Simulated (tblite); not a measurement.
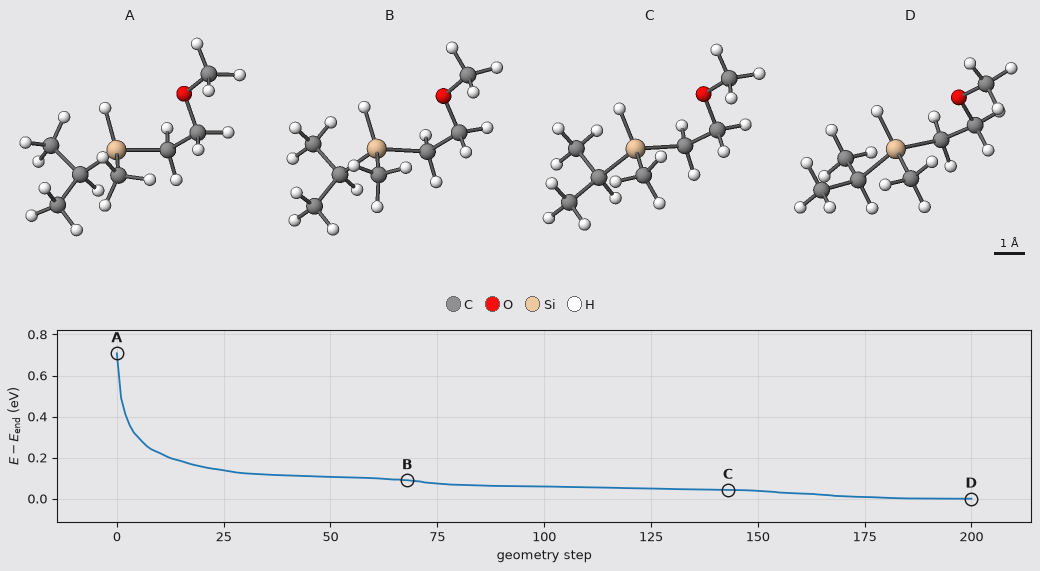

Frames of a relaxation of C7H18OSi, marked on the history of the run. A ball-and-stick model, seen from a free direction.

Computed with GFN2-xTB geometry optimisation, gas phase (tblite). 

Q: What happens along the run?

A: The atom that moves furthest after the best rigid fit is an H atom (1.68 Å). Largest moves by element: H 1.68 Å, C 0.78 Å, O 0.38 Å, Si 0.16 Å. Some distances before and after: C–Si 1.858 → 1.920 Å, C–H 1.126 → 1.090 Å, C–Si 1.877 → 1.911 Å, C–C 1.547 → 1.515 Å. Bond angles that change, for instance: H–C–H 114.4° → 108.3°, C–C–H 105.1° → 110.7°, H–C–H 114.8° → 109.5°. Among other motions, groups turn about C–Si by about 50°, C–Si by about 45°, C–C by about 25°. After 200 geometry steps the energy has fallen by 0.708 eV. Cost: 3.7 s on 1 thread of Arm Neoverse N1, with other jobs on the host. From step 0 to 68: an H atom moves most (0.59 Å), energy −0.618 eV. From step 68 to 143: an H atom moves most (0.76 Å), energy −0.047 eV. From step 143 to 200: an H atom moves most (0.91 Å), energy −0.043 eV.
